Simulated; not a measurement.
Run report: Ga, single-point calculation

System: Ga (1 atom in the cell).
Method: DFT, LDA, plane waves, PAW.

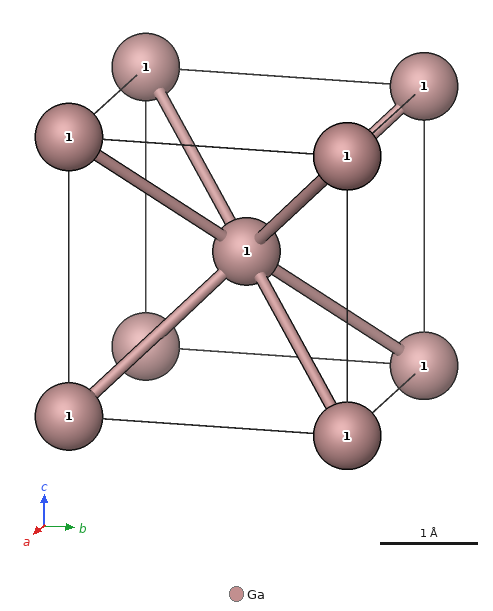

*The input geometry (ball-and-stick view of the cell 2 times as large as that of the calculation, set on its symmetry axes, seen slightly off an axis; atoms are numbered from 1 in the order of the input). An atom can appear more than once, as a periodic image.*

**Input file**
```yaml
crystal:
  lattice:
    - [-1.4894234511, 1.4894234511, 1.4894234511]
    - [1.4894234511, -1.4894234511, 1.4894234511]
    - [1.4894234511, 1.4894234511, -1.4894234511]
  atoms:
    - { symbol: GAx, position: [0.0, 0.0, 0.0] }
kpoints:
  mp_grid: { grid: [16, 16, 16] }
scf:
  occupations: { method: fermi_dirac, width: 0.05 }
  max_iter: 75
hamiltonian:
  xc: lda
  pseudopotentials: { kind: paw }
output:
  forces: true
  stress: true
  eigenvalues: true
  populations: true
```

Launch command:
```bash
dft run input.yaml --threads 1 --pin off --max-ram 2048MiB --backend cpu --events-out ev --progress --plain --runs-dir out
```

**Log**
```
Error: YAML parse error: error: line 7 column 17: `GAx` is not an element symbol (H … Og, case-exact)
 --> <input>:7:17
  |
5 |     - [1.4894234511, 1.4894234511, -1.4894234511]
6 |   atoms:
7 |     - { symbol: GAx, position: [0.0, 0.0, 0.0] }
  |                 ^ `GAx` is not an element symbol (H … Og, case-exact)
8 | kpoints:
9 |   mp_grid: { grid: [16, 16, 16] }
  |
```

**Outcome**

| quantity | value |
| --- | --- |
| outcome | refused by the program |
| space group (tolerance 0.01 Å) | Im-3m (229) |
| hardware | 1 thread of Arm Neoverse V1, 112 GiB of memory available, shared host |

**Diagnosis**

The input was spoiled on purpose: an unknown element (`crystal.atoms[0].symbol`). The program refused the input: “YAML parse error: error: line 7 column 17: `GAx` is not an element symbol (H … Og, case-exact) --> <input>:7:17 | 5 | - [1.4894234511, 1.4894234511, -1.4894234511] 6 | atoms: 7 | - { symbol: GAx, position: [0.0, 0.0, 0.0] } | ^ `GAx` is not an element symbol (H … Og, case-exact) 8 | kpoints: 9 | mp_grid: { grid: [16, …”

Cost: the run behind this lasted 0.03 s of wall time on one thread of Arm Neoverse V1. The machine was shared, and the program was a development build.
